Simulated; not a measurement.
BHCl2: molecular dynamics (part 1 of 3)

System: BHCl2.
Method: RKS r2SCANh-D4/6-31G*.

It belongs to a series of runs on one base structure; here: dynamics from the highest image of the converged band. Figures and captions count atoms from 1; the log counts them from 0 in places.

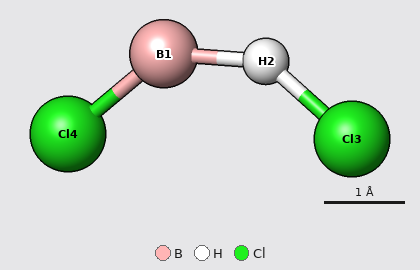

*The input geometry (ball-and-stick view, seen at an oblique angle; atoms are numbered from 1 in the order of the input).*

Bond lengths as drawn: B–Cl 1.68 Å, B–H 1.41 Å and Cl–H 1.53 Å.

**Input**
```yaml
crystal:
  periodic: [false, false, false]
  atoms:
    - { symbol: B, position_ang: [-0.579373, 0.0, 0.402401] }
    - { symbol: H, position_ang: [0.769212, 0.0, 0.82832] }
    - { symbol: Cl, position_ang: [2.225648, 0.0, 0.350778] }
    - { symbol: Cl, position_ang: [-1.459488, 0.0, -1.029497] }
basis:
  gaussian: { orbitals: "6-31G*" }
hamiltonian:
  xc: r2scanh
  dispersion: d4
md:
  timestep: 0.5
  n_steps: 200
  ensemble: nve
  temperature: 300.0
  initial_velocities: maxwell_boltzmann
  seed: 8088
```

Run as:
```bash
dft run input.yaml --threads 1 --pin off --max-ram 2048MiB --backend cpu --events-out ev --progress --plain --runs-dir out
```

**The program's output**
```
Engine: dft, x86_64-unknown-linux-gnu
Functional definition: r2SCANh
  parameter a = 0.1
  parameter k0 = 0.174
  parameter k1 = 0.065
  parameter a1 = 4.9479
  exchange = (1 - a)*r2scan_x(k0 = k0, k1 = k1, a1 = a1) + a*exact_x
  correlation = r2scan_c
571 factors; integrals over basis functions are off by at most 7.1e-4 eV
mean field evaluation 1: about -25731.4261 eV, gradient 1.8e1 eV
mean field evaluation 2: about -25704.0139 eV, gradient 9.4e1 eV
mean field evaluation 4: about -25732.7138 eV, gradient 2.6e0 eV
mean field evaluation 8: about -25732.7384 eV, gradient 2.9e-2 eV
mean field evaluation 16: about -25732.7384 eV, gradient 8.3e-5 eV
mean field -25732.73836598 eV, -945.6606926731 hartree, gradient 8.3e-5 eV, S^2 0.000000; 0 other end points of the search recorded, 0 dependent functions left out
the calculation of the forces begins
reference -25732.73837195 eV, -945.6606928927 hartree; 20, 20 occupied and 35, 35 virtual orbitals, 571 factors
md step     0: t =     0.00 fs  T =   300.0 K  F+E_penalty+E_count = -25732.75781111 eV  E_kin = 0.077556 eV  conserved = -25732.68025511 eV  (26 SCF iters)
these checks for a lower state are left out or cut short: starts, cluster_reference, orbital_swaps, neighbouring_geometries, increment
571 factors; integrals over basis functions are off by at most 7.2e-4 eV
mean field -25732.73799889 eV, -945.6606791828 hartree, gradient 2.1e-5 eV, S^2 0.000000; 0 other end points of the search recorded, 0 dependent functions left out
the calculation of the forces begins
reference -25732.73800486 eV, -945.6606794025 hartree; 20, 20 occupied and 35, 35 virtual orbitals, 571 factors
md step     1: t =     0.50 fs  T =   298.6 K  F+E_penalty+E_count = -25732.75744431 eV  E_kin = 0.077189 eV  conserved = -25732.68025523 eV  (29 SCF iters)
[... from here on the SCF iterations and repeated set-up lines of each step are left out, up to the last step ...]
md step     2: t =     1.00 fs  T =   292.5 K  F+E_penalty+E_count = -25732.75586042 eV  E_kin = 0.075608 eV  conserved = -25732.68025264 eV  (29 SCF iters)
md step     3: t =     1.50 fs  T =   281.8 K  F+E_penalty+E_count = -25732.75310760 eV  E_kin = 0.072860 eV  conserved = -25732.68024775 eV  (29 SCF iters)
md step     4: t =     2.00 fs  T =   267.0 K  F+E_penalty+E_count = -25732.74927208 eV  E_kin = 0.069031 eV  conserved = -25732.68024115 eV  (29 SCF iters)
md step     5: t =     2.50 fs  T =   248.5 K  F+E_penalty+E_count = -25732.74447147 eV  E_kin = 0.064239 eV  conserved = -25732.68023273 eV  (29 SCF iters)
md step     6: t =     3.00 fs  T =   226.8 K  F+E_penalty+E_count = -25732.73885118 eV  E_kin = 0.058628 eV  conserved = -25732.68022284 eV  (29 SCF iters)
md step     7: t =     3.50 fs  T =   202.6 K  F+E_penalty+E_count = -25732.73258066 eV  E_kin = 0.052369 eV  conserved = -25732.68021163 eV  (29 SCF iters)
md step     8: t =     4.00 fs  T =   176.6 K  F+E_penalty+E_count = -25732.72585158 eV  E_kin = 0.045653 eV  conserved = -25732.68019905 eV  (29 SCF iters)
md step     9: t =     4.50 fs  T =   149.7 K  F+E_penalty+E_count = -25732.71887698 eV  E_kin = 0.038692 eV  conserved = -25732.68018515 eV  (24 SCF iters)
md step    10: t =     5.00 fs  T =   122.7 K  F+E_penalty+E_count = -25732.71189018 eV  E_kin = 0.031720 eV  conserved = -25732.68017003 eV  (23 SCF iters)
md step    11: t =     5.50 fs  T =    96.7 K  F+E_penalty+E_count = -25732.70514229 eV  E_kin = 0.024988 eV  conserved = -25732.68015400 eV  (23 SCF iters)
md step    12: t =     6.00 fs  T =    72.6 K  F+E_penalty+E_count = -25732.69889665 eV  E_kin = 0.018759 eV  conserved = -25732.68013776 eV  (23 SCF iters)
md step    13: t =     6.50 fs  T =    51.4 K  F+E_penalty+E_count = -25732.69341829 eV  E_kin = 0.013296 eV  conserved = -25732.68012209 eV  (23 SCF iters)
md step    14: t =     7.00 fs  T =    34.2 K  F+E_penalty+E_count = -25732.68895959 eV  E_kin = 0.008851 eV  conserved = -25732.68010831 eV  (23 SCF iters)
md step    15: t =     7.50 fs  T =    21.8 K  F+E_penalty+E_count = -25732.68574112 eV  E_kin = 0.005643 eV  conserved = -25732.68009771 eV  (23 SCF iters)
md step    16: t =     8.00 fs  T =    14.9 K  F+E_penalty+E_count = -25732.68393168 eV  E_kin = 0.003840 eV  conserved = -25732.68009148 eV  (22 SCF iters)
md step    17: t =     8.50 fs  T =    13.7 K  F+E_penalty+E_count = -25732.68363002 eV  E_kin = 0.003540 eV  conserved = -25732.68009046 eV  (22 SCF iters)
md step    18: t =     9.00 fs  T =    18.4 K  F+E_penalty+E_count = -25732.68485199 eV  E_kin = 0.004757 eV  conserved = -25732.68009498 eV  (22 SCF iters)
md step    19: t =     9.50 fs  T =    28.7 K  F+E_penalty+E_count = -25732.68752580 eV  E_kin = 0.007421 eV  conserved = -25732.68010466 eV  (21 SCF iters)
md step    20: t =    10.00 fs  T =    44.0 K  F+E_penalty+E_count = -25732.69149705 eV  E_kin = 0.011378 eV  conserved = -25732.68011875 eV  (26 SCF iters)
md step    21: t =    10.50 fs  T =    63.5 K  F+E_penalty+E_count = -25732.69654179 eV  E_kin = 0.016406 eV  conserved = -25732.68013591 eV  (23 SCF iters)
md step    22: t =    11.00 fs  T =    86.0 K  F+E_penalty+E_count = -25732.70238632 eV  E_kin = 0.022232 eV  conserved = -25732.68015469 eV  (23 SCF iters)
md step    23: t =    11.50 fs  T =   110.5 K  F+E_penalty+E_count = -25732.70872951 eV  E_kin = 0.028556 eV  conserved = -25732.68017373 eV  (23 SCF iters)
md step    24: t =    12.00 fs  T =   135.7 K  F+E_penalty+E_count = -25732.71526442 eV  E_kin = 0.035073 eV  conserved = -25732.68019176 eV  (22 SCF iters)
md step    25: t =    12.50 fs  T =   160.5 K  F+E_penalty+E_count = -25732.72169721 eV  E_kin = 0.041489 eV  conserved = -25732.68020792 eV  (23 SCF iters)
md step    26: t =    13.00 fs  T =   183.9 K  F+E_penalty+E_count = -25732.72776137 eV  E_kin = 0.047540 eV  conserved = -25732.68022164 eV  (29 SCF iters)
md step    27: t =    13.50 fs  T =   205.0 K  F+E_penalty+E_count = -25732.73322725 eV  E_kin = 0.052995 eV  conserved = -25732.68023259 eV  (29 SCF iters)
md step    28: t =    14.00 fs  T =   223.1 K  F+E_penalty+E_count = -25732.73790778 eV  E_kin = 0.057667 eV  conserved = -25732.68024061 eV  (29 SCF iters)
md step    29: t =    14.50 fs  T =   237.6 K  F+E_penalty+E_count = -25732.74166162 eV  E_kin = 0.061416 eV  conserved = -25732.68024564 eV  (29 SCF iters)
md step    30: t =    15.00 fs  T =   248.1 K  F+E_penalty+E_count = -25732.74439470 eV  E_kin = 0.064147 eV  conserved = -25732.68024743 eV  (29 SCF iters)
md step    31: t =    15.50 fs  T =   254.6 K  F+E_penalty+E_count = -25732.74606145 eV  E_kin = 0.065815 eV  conserved = -25732.68024633 eV  (28 SCF iters)
md step    32: t =    16.00 fs  T =   256.9 K  F+E_penalty+E_count = -25732.74666359 eV  E_kin = 0.066421 eV  conserved = -25732.68024250 eV  (29 SCF iters)
md step    33: t =    16.50 fs  T =   255.4 K  F+E_penalty+E_count = -25732.74624960 eV  E_kin = 0.066014 eV  conserved = -25732.68023598 eV  (29 SCF iters)
md step    34: t =    17.00 fs  T =   250.2 K  F+E_penalty+E_count = -25732.74491297 eV  E_kin = 0.064686 eV  conserved = -25732.68022674 eV  (28 SCF iters)
md step    35: t =    17.50 fs  T =   242.0 K  F+E_penalty+E_count = -25732.74278954 eV  E_kin = 0.062574 eV  conserved = -25732.68021510 eV  (29 SCF iters)
md step    36: t =    18.00 fs  T =   231.5 K  F+E_penalty+E_count = -25732.74005275 eV  E_kin = 0.059851 eV  conserved = -25732.68020164 eV  (29 SCF iters)
md step    37: t =    18.50 fs  T =   219.4 K  F+E_penalty+E_count = -25732.73690638 eV  E_kin = 0.056720 eV  conserved = -25732.68018686 eV  (29 SCF iters)
md step    38: t =    19.00 fs  T =   206.6 K  F+E_penalty+E_count = -25732.73357589 eV  E_kin = 0.053404 eV  conserved = -25732.68017142 eV  (29 SCF iters)
md step    39: t =    19.50 fs  T =   194.0 K  F+E_penalty+E_count = -25732.73029784 eV  E_kin = 0.050142 eV  conserved = -25732.68015610 eV  (29 SCF iters)
md step    40: t =    20.00 fs  T =   182.4 K  F+E_penalty+E_count = -25732.72730774 eV  E_kin = 0.047166 eV  conserved = -25732.68014165 eV  (26 SCF iters)
md step    41: t =    20.50 fs  T =   172.9 K  F+E_penalty+E_count = -25732.72482731 eV  E_kin = 0.044698 eV  conserved = -25732.68012898 eV  (29 SCF iters)
md step    42: t =    21.00 fs  T =   166.1 K  F+E_penalty+E_count = -25732.72305074 eV  E_kin = 0.042932 eV  conserved = -25732.68011893 eV  (29 SCF iters)
md step    43: t =    21.50 fs  T =   162.5 K  F+E_penalty+E_count = -25732.72213114 eV  E_kin = 0.042019 eV  conserved = -25732.68011245 eV  (29 SCF iters)
md step    44: t =    22.00 fs  T =   162.7 K  F+E_penalty+E_count = -25732.72216663 eV  E_kin = 0.042056 eV  conserved = -25732.68011040 eV  (29 SCF iters)
md step    45: t =    22.50 fs  T =   166.6 K  F+E_penalty+E_count = -25732.72318739 eV  E_kin = 0.043074 eV  conserved = -25732.68011362 eV  (29 SCF iters)
md step    46: t =    23.00 fs  T =   174.1 K  F+E_penalty+E_count = -25732.72514327 eV  E_kin = 0.045021 eV  conserved = -25732.68012269 eV  (29 SCF iters)
md step    47: t =    23.50 fs  T =   184.7 K  F+E_penalty+E_count = -25732.72789421 eV  E_kin = 0.047756 eV  conserved = -25732.68013854 eV  (29 SCF iters)
md step    48: t =    24.00 fs  T =   197.4 K  F+E_penalty+E_count = -25732.73120251 eV  E_kin = 0.051041 eV  conserved = -25732.68016112 eV  (29 SCF iters)
md step    49: t =    24.50 fs  T =   211.0 K  F+E_penalty+E_count = -25732.73473344 eV  E_kin = 0.054544 eV  conserved = -25732.68018957 eV  (29 SCF iters)
md step    50: t =    25.00 fs  T =   223.8 K  F+E_penalty+E_count = -25732.73806742 eV  E_kin = 0.057845 eV  conserved = -25732.68022291 eV  (29 SCF iters)
md step    51: t =    25.50 fs  T =   233.9 K  F+E_penalty+E_count = -25732.74072610 eV  E_kin = 0.060468 eV  conserved = -25732.68025779 eV  (29 SCF iters)
md step    52: t =    26.00 fs  T =   239.6 K  F+E_penalty+E_count = -25732.74222154 eV  E_kin = 0.061932 eV  conserved = -25732.68028995 eV  (29 SCF iters)
md step    53: t =    26.50 fs  T =   239.1 K  F+E_penalty+E_count = -25732.74212407 eV  E_kin = 0.061810 eV  conserved = -25732.68031365 eV  (29 SCF iters)
md step    54: t =    27.00 fs  T =   231.4 K  F+E_penalty+E_count = -25732.74015027 eV  E_kin = 0.059828 eV  conserved = -25732.68032228 eV  (29 SCF iters)
md step    55: t =    27.50 fs  T =   216.4 K  F+E_penalty+E_count = -25732.73626153 eV  E_kin = 0.055952 eV  conserved = -25732.68030955 eV  (29 SCF iters)
md step    56: t =    28.00 fs  T =   195.3 K  F+E_penalty+E_count = -25732.73075248 eV  E_kin = 0.050480 eV  conserved = -25732.68027212 eV  (29 SCF iters)
md step    57: t =    28.50 fs  T =   170.5 K  F+E_penalty+E_count = -25732.72429222 eV  E_kin = 0.044080 eV  conserved = -25732.68021242 eV  (29 SCF iters)
md step    58: t =    29.00 fs  T =   146.0 K  F+E_penalty+E_count = -25732.71787890 eV  E_kin = 0.037739 eV  conserved = -25732.68013974 eV  (26 SCF iters)
md step    59: t =    29.50 fs  T =   126.2 K  F+E_penalty+E_count = -25732.71268891 eV  E_kin = 0.032619 eV  conserved = -25732.68006950 eV  (24 SCF iters)
md step    60: t =    30.00 fs  T =   115.3 K  F+E_penalty+E_count = -25732.70983409 eV  E_kin = 0.029814 eV  conserved = -25732.68002017 eV  (24 SCF iters)
md step    61: t =    30.50 fs  T =   116.3 K  F+E_penalty+E_count = -25732.71008147 eV  E_kin = 0.030074 eV  conserved = -25732.68000738 eV  (23 SCF iters)
md step    62: t =    31.00 fs  T =   129.9 K  F+E_penalty+E_count = -25732.71362463 eV  E_kin = 0.033588 eV  conserved = -25732.68003697 eV  (23 SCF iters)
md step    63: t =    31.50 fs  T =   154.3 K  F+E_penalty+E_count = -25732.71999744 eV  E_kin = 0.039894 eV  conserved = -25732.68010305 eV  (23 SCF iters)
md step    64: t =    32.00 fs  T =   185.6 K  F+E_penalty+E_count = -25732.72816922 eV  E_kin = 0.047980 eV  conserved = -25732.68018932 eV  (23 SCF iters)
md step    65: t =    32.50 fs  T =   218.6 K  F+E_penalty+E_count = -25732.73679558 eV  E_kin = 0.056521 eV  conserved = -25732.68027490 eV  (24 SCF iters)
md step    66: t =    33.00 fs  T =   248.3 K  F+E_penalty+E_count = -25732.74453977 eV  E_kin = 0.064199 eV  conserved = -25732.68034093 eV  (24 SCF iters)
md step    67: t =    33.50 fs  T =   270.7 K  F+E_penalty+E_count = -25732.75036574 eV  E_kin = 0.069990 eV  conserved = -25732.68037525 eV  (24 SCF iters)
md step    68: t =    34.00 fs  T =   283.8 K  F+E_penalty+E_count = -25732.75373033 eV  E_kin = 0.073356 eV  conserved = -25732.68037421 eV  (24 SCF iters)
md step    69: t =    34.50 fs  T =   287.4 K  F+E_penalty+E_count = -25732.75464875 eV  E_kin = 0.074308 eV  conserved = -25732.68034076 eV  (24 SCF iters)
md step    70: t =    35.00 fs  T =   283.8 K  F+E_penalty+E_count = -25732.75365131 eV  E_kin = 0.073369 eV  conserved = -25732.68028273 eV  (24 SCF iters)
md step    71: t =    35.50 fs  T =   276.4 K  F+E_penalty+E_count = -25732.75166408 eV  E_kin = 0.071454 eV  conserved = -25732.68020979 eV  (24 SCF iters)
md step    72: t =    36.00 fs  T =   269.7 K  F+E_penalty+E_count = -25732.74985633 eV  E_kin = 0.069725 eV  conserved = -25732.68013164 eV  (24 SCF iters)
md step    73: t =    36.50 fs  T =   268.6 K  F+E_penalty+E_count = -25732.74948415 eV  E_kin = 0.069427 eV  conserved = -25732.68005710 eV  (24 SCF iters)
md step    74: t =    37.00 fs  T =   277.5 K  F+E_penalty+E_count = -25732.75174546 eV  E_kin = 0.071751 eV  conserved = -25732.67999402 eV  (23 SCF iters)
md step    75: t =    37.50 fs  T =   300.6 K  F+E_penalty+E_count = -25732.75765109 eV  E_kin = 0.077702 eV  conserved = -25732.67994938 eV  (24 SCF iters)
md step    76: t =    38.00 fs  T =   340.3 K  F+E_penalty+E_count = -25732.76791113 eV  E_kin = 0.087982 eV  conserved = -25732.67992946 eV  (29 SCF iters)
md step    77: t =    38.50 fs  T =   398.0 K  F+E_penalty+E_count = -25732.78283715 eV  E_kin = 0.102898 eV  conserved = -25732.67993934 eV  (29 SCF iters)
md step    78: t =    39.00 fs  T =   473.0 K  F+E_penalty+E_count = -25732.80226750 eV  E_kin = 0.122286 eV  conserved = -25732.67998175 eV  (29 SCF iters)
md step    79: t =    39.50 fs  T =   562.7 K  F+E_penalty+E_count = -25732.82553530 eV  E_kin = 0.145481 eV  conserved = -25732.68005472 eV  (29 SCF iters)
md step    80: t =    40.00 fs  T =   662.9 K  F+E_penalty+E_count = -25732.85151448 eV  E_kin = 0.171366 eV  conserved = -25732.68014856 eV  (27 SCF iters)
md step    81: t =    40.50 fs  T =   768.0 K  F+E_penalty+E_count = -25732.87879023 eV  E_kin = 0.198549 eV  conserved = -25732.68024118 eV  (29 SCF iters)
md step    82: t =    41.00 fs  T =   873.1 K  F+E_penalty+E_count = -25732.90600800 eV  E_kin = 0.225710 eV  conserved = -25732.68029815 eV  (29 SCF iters)
md step    83: t =    41.50 fs  T =   975.2 K  F+E_penalty+E_count = -25732.93239565 eV  E_kin = 0.252115 eV  conserved = -25732.68028024 eV  (28 SCF iters)
md step    84: t =    42.00 fs  T =  1076.1 K  F+E_penalty+E_count = -25732.95834725 eV  E_kin = 0.278191 eV  conserved = -25732.68015599 eV  (28 SCF iters)
md step    85: t =    42.50 fs  T =  1183.3 K  F+E_penalty+E_count = -25732.98584486 eV  E_kin = 0.305915 eV  conserved = -25732.67993024 eV  (28 SCF iters)
md step    86: t =    43.00 fs  T =  1310.1 K  F+E_penalty+E_count = -25733.01834052 eV  E_kin = 0.338678 eV  conserved = -25732.67966225 eV  (28 SCF iters)
md step    87: t =    43.50 fs  T =  1471.5 K  F+E_penalty+E_count = -25733.05986485 eV  E_kin = 0.380412 eV  conserved = -25732.67945297 eV  (28 SCF iters)
md step    88: t =    44.00 fs  T =  1679.3 K  F+E_penalty+E_count = -25733.11353720 eV  E_kin = 0.434126 eV  conserved = -25732.67941127 eV  (28 SCF iters)
md step    89: t =    44.50 fs  T =  1935.9 K  F+E_penalty+E_count = -25733.18006077 eV  E_kin = 0.500477 eV  conserved = -25732.67958363 eV  (28 SCF iters)
md step    90: t =    45.00 fs  T =  2232.7 K  F+E_penalty+E_count = -25733.25712415 eV  E_kin = 0.577200 eV  conserved = -25732.67992388 eV  (28 SCF iters, 3 dispersion substeps)
md step    91: t =    45.50 fs  T =  2552.2 K  F+E_penalty+E_count = -25733.34011298 eV  E_kin = 0.659783 eV  conserved = -25732.68032967 eV  (28 SCF iters, 3 dispersion substeps)
md step    92: t =    46.00 fs  T =  2874.1 K  F+E_penalty+E_count = -25733.42369985 eV  E_kin = 0.743023 eV  conserved = -25732.68067698 eV  (28 SCF iters, 3 dispersion substeps)
md step    93: t =    46.50 fs  T =  3182.4 K  F+E_penalty+E_count = -25733.50360066 eV  E_kin = 0.822704 eV  conserved = -25732.68089714 eV  (28 SCF iters, 3 dispersion substeps)
md step    94: t =    47.00 fs  T =  3468.2 K  F+E_penalty+E_count = -25733.57758658 eV  E_kin = 0.896606 eV  conserved = -25732.68098027 eV  (28 SCF iters, 3 dispersion substeps)
md step    95: t =    47.50 fs  T =  3731.3 K  F+E_penalty+E_count = -25733.64556951 eV  E_kin = 0.964606 eV  conserved = -25732.68096397 eV  (28 SCF iters, 3 dispersion substeps)
md step    96: t =    48.00 fs  T =  3977.0 K  F+E_penalty+E_count = -25733.70901941 eV  E_kin = 1.028124 eV  conserved = -25732.68089576 eV  (28 SCF iters, 3 dispersion substeps)
md step    97: t =    48.50 fs  T =  4213.6 K  F+E_penalty+E_count = -25733.77013635 eV  E_kin = 1.089310 eV  conserved = -25732.68082667 eV  (28 SCF iters, 3 dispersion substeps)
md step    98: t =    49.00 fs  T =  4449.6 K  F+E_penalty+E_count = -25733.83108413 eV  E_kin = 1.150302 eV  conserved = -25732.68078206 eV  (28 SCF iters, 3 dispersion substeps)
md step    99: t =    49.50 fs  T =  4691.0 K  F+E_penalty+E_count = -25733.89350563 eV  E_kin = 1.212726 eV  conserved = -25732.68077940 eV  (28 SCF iters, 3 dispersion substeps)
md step   100: t =    50.00 fs  T =  4941.3 K  F+E_penalty+E_count = -25733.95825195 eV  E_kin = 1.277432 eV  conserved = -25732.68082002 eV  (26 SCF iters, 3 dispersion substeps)
md step   101: t =    50.50 fs  T =  5200.5 K  F+E_penalty+E_count = -25734.02533394 eV  E_kin = 1.344433 eV  conserved = -25732.68090049 eV  (28 SCF iters, 3 dispersion substeps)
md step   102: t =    51.00 fs  T =  5465.6 K  F+E_penalty+E_count = -25734.09398078 eV  E_kin = 1.412967 eV  conserved = -25732.68101411 eV  (28 SCF iters, 3 dispersion substeps)
md step   103: t =    51.50 fs  T =  5731.1 K  F+E_penalty+E_count = -25734.16275624 eV  E_kin = 1.481606 eV  conserved = -25732.68115039 eV  (28 SCF iters, 3 dispersion substeps)
md step   104: t =    52.00 fs  T =  5989.5 K  F+E_penalty+E_count = -25734.22971445 eV  E_kin = 1.548412 eV  conserved = -25732.68130216 eV  (28 SCF iters, 3 dispersion substeps)
md step   105: t =    52.50 fs  T =  6232.0 K  F+E_penalty+E_count = -25734.29255402 eV  E_kin = 1.611096 eV  conserved = -25732.68145789 eV  (28 SCF iters, 3 dispersion substeps)
md step   106: t =    53.00 fs  T =  6449.0 K  F+E_penalty+E_count = -25734.34879543 eV  E_kin = 1.667187 eV  conserved = -25732.68160825 eV  (28 SCF iters, 3 dispersion substeps)
md step   107: t =    53.50 fs  T =  6630.9 K  F+E_penalty+E_count = -25734.39595807 eV  E_kin = 1.714219 eV  conserved = -25732.68173909 eV  (28 SCF iters, 3 dispersion substeps)
md step   108: t =    54.00 fs  T =  6769.1 K  F+E_penalty+E_count = -25734.43178002 eV  E_kin = 1.749941 eV  conserved = -25732.68183939 eV  (27 SCF iters, 3 dispersion substeps)
md step   109: t =    54.50 fs  T =  6856.5 K  F+E_penalty+E_count = -25734.45442738 eV  E_kin = 1.772533 eV  conserved = -25732.68189460 eV  (28 SCF iters, 3 dispersion substeps)
md step   110: t =    55.00 fs  T =  6888.5 K  F+E_penalty+E_count = -25734.46271190 eV  E_kin = 1.780817 eV  conserved = -25732.68189445 eV  (27 SCF iters, 3 dispersion substeps)
md step   111: t =    55.50 fs  T =  6863.9 K  F+E_penalty+E_count = -25734.45629075 eV  E_kin = 1.774463 eV  conserved = -25732.68182736 eV  (27 SCF iters, 3 dispersion substeps)
```

Run time: the r2SCANh-D4/6-31G* dynamics run behind this (4 atoms in its input) took 4.1 min of wall time on one thread of Intel Xeon 6975P-C (Granite Rapids), with a peak memory of 0.13 GiB. The host was shared, and the program was a development build.
